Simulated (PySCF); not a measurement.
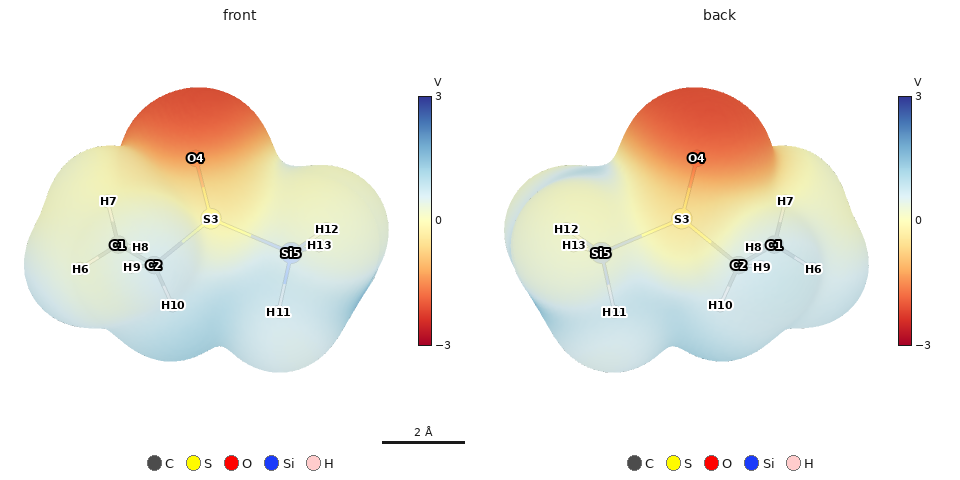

Figure 1: C2H8OSSi. The molecular electrostatic potential painted on the density surface at 0.001 e/bohr³, seen from the front and from behind; red is negative and blue positive.

Geometry: PBE0-D3(BJ)/def2-SVP; a saddle point, not a minimum.

These are results of PBE0/pcSseg-1, SCF density, gas phase, non-relativistic in PySCF 2.14.0, not measurements.

```xyz
13

C    -2.0514    0.2498    0.0564
C    -0.7733   -0.1568    0.7582
S     0.4595   -0.6754   -0.4588
O    -0.0091   -1.7189   -1.4687
Si    2.3823    0.2375   -0.3614
H    -2.8565    0.4084    0.7899
H    -2.3600   -0.5473   -0.6363
H    -1.9080    1.1725   -0.5246
H    -0.9369   -1.0123    1.4320
H    -0.3045    0.6566    1.3325
H     2.1767    1.1816    0.7741
H     2.7178    0.9509   -1.6275
H     3.4632   -0.7465   -0.0657
```

Question: Describe the electrostatic potential map.

Answer: The most negative region (about −2.1 V) lies over O4, the most positive (about +1.4 V) over Si5. O4 is a likely acceptor of a hydrogen bond.

Question: What dipole moment does the calculation give?

Answer: Its dipole moment is 4.51 D.

Run time: the PBE0/pcSseg-1 NMR shielding run behind this (13 atoms in its input) needed 12 s on one thread of Intel Xeon 6975P-C, with a peak memory of 0.72 GiB. The host was shared, so the time is rough.
